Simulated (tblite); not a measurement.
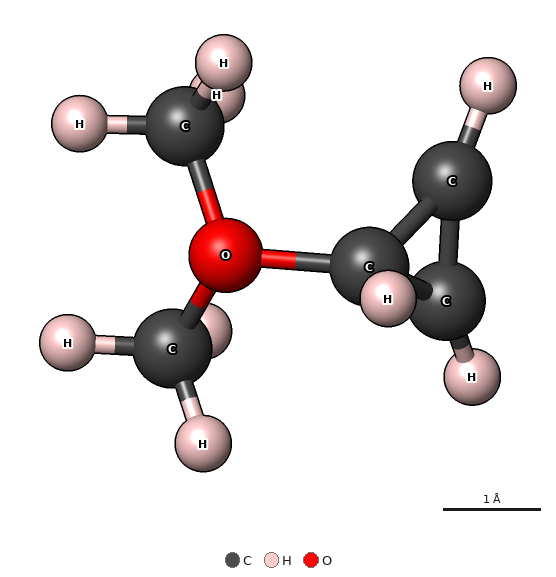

**Figure 1.** The input geometry (ball-and-stick view, seen at a tilt). Bond lengths as drawn: C–C 1.31 to 1.48 Å, C–H 1.06 to 1.09 Å and C–O 1.44 to 1.50 Å.

## C₅H₉O (charge +1): frequency calculation

C₅H₉O, charge +1, SMILES C[O+](C)C1C=C1, computed with GFN2-xTB harmonic vibrations, gas phase (tblite 0.8.0).

Input
```
{"job": {"kind": "ir", "xc": "GFN2-xTB", "basis": "xTB"}, "charge": 1, "multiplicity": 1}
C     -0.585416     0.418338    -0.005914
C      0.683631     0.686641    -0.156901
C      0.349072    -0.709944     0.193119
H     -1.609491     0.700635    -0.014612
H      1.479899     1.352716    -0.381735
H      0.452441    -1.567995    -0.455971
O      0.617780    -1.202284     1.583879
C      1.755045    -0.560238     2.192650
C     -0.554155    -1.149850     2.421397
H      2.610221    -0.699854     1.532318
H      1.574957     0.503969     2.359202
H      1.955549    -1.054522     3.142684
H     -0.319297    -1.637372     3.367097
H     -1.345742    -1.706134     1.920796
H     -0.872107    -0.121144     2.603247
```

The first line tells a small driver script what to run in tblite; the rest is the geometry in Å.

Run on 1 CPU thread, shared host.

Run as:
```bash
OMP_NUM_THREADS=1 python <driver script> task.json out
```

The program's output
```
mode    cm-1     km/mol
  1      22.7      0.32
  2     195.8      0.08
  3     209.1      0.38
  4     257.6      0.01
  5     265.7      0.60
  6     387.0      2.77
  7     469.0      0.95
  8     528.4      9.07
  9     661.9     53.13
 10     729.7      0.06
 11     814.3     75.92
 12     877.7     76.97
 13     904.6      5.79
 14     933.4      2.66
 15     942.1      2.91
 16     994.9     32.77
 17    1020.5     30.99
 18    1066.6      0.06
 19    1113.4      1.97
 20    1136.3      1.98
 21    1152.2     14.71
 22    1174.8      1.86
 23    1239.1      8.94
 24    1384.4     20.20
 25    1398.1     10.36
 26    1424.6     11.02
 27    1431.0      1.90
 28    1437.5     30.92
 29    1443.5     57.26
 30    1755.1      5.09
 31    3000.3      3.34
 32    3001.4      2.76
 33    3034.0      0.16
 34    3036.6      1.58
 35    3041.7      1.05
 36    3042.6      1.02
 37    3066.7      0.32
 38    3232.5     23.78
 39    3262.8      7.71
ZPE 329.508  H(298)-E 351.169  G(298)-E 249.248 kJ/mol  S 341.85 J/(mol K)
```

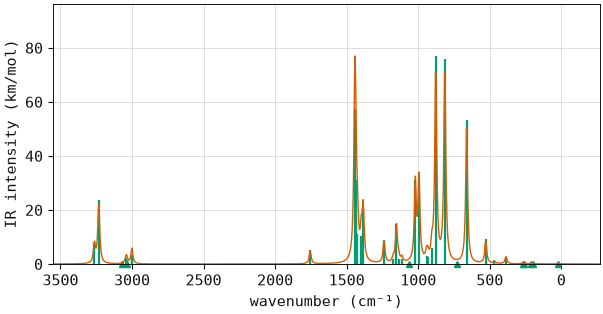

**Figure 2.** Harmonic infrared spectrum, unscaled: sticks (degenerate modes added up, dark ones marked on the axis) with a Lorentzian envelope of 16 cm⁻¹ full width, scaled to the tallest stick. 39 modes from 23 to 3263 cm⁻¹, none imaginary. The strongest line is at 878 cm⁻¹ (77 km/mol).

Results in brief

- outcome: converged
- total energy: −511.5333 eV
- zero-point energy: 78.7540 kcal/mol
- peak memory: 0.34 GiB

The GFN2-xTB harmonic vibrations run behind this (15 atoms in its input) needed 0.34 s of wall time on one thread of Arm Neoverse V2. The machine was shared with other jobs.
